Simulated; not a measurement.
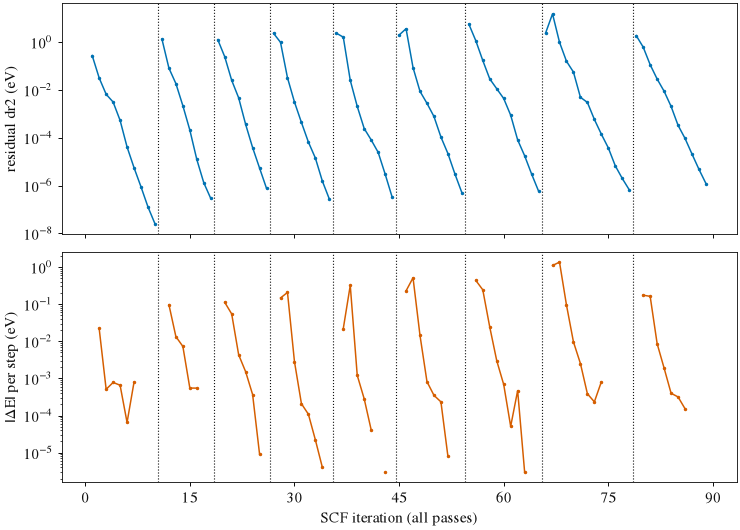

The plot shows the SCF iterations of a calculation: density residual dr2, step-to-step change of the Harris–Foulkes energy. Each stretch between dotted lines is the SCF of one geometry step of a relaxation. Energy differences below 3 × 10⁻⁶ eV aren't drawn. The starting density is a sum of atomic densities corrected by a trained network.

- system: Zn₂GeO₃ (P1, 12 atoms in the cell)
- method: DFT PBE, scalar-relativistic, plane waves, PAW; cutoff 420 eV, 6×4×4 k-mesh, Gaussian smearing of 0.2 eV

**Did the calculation converge?**

It did not finish: the time limit cut it off after 89 iterations in all. There are 9 passes, of 10, 8, 8, 9, 9, 10, 11, 13 and 11 iterations. In pass 9, the residual is still falling at the last step (down to 1.2 × 10⁻⁶).

Timing: the PBE cell relaxation behind this (12 atoms in its input) was stopped at its time limit after 9.7 min of wall time on one thread of Intel Xeon Platinum 8488C (Sapphire Rapids), with a peak memory of 0.94 GiB. The host was shared, and the program was a development build.
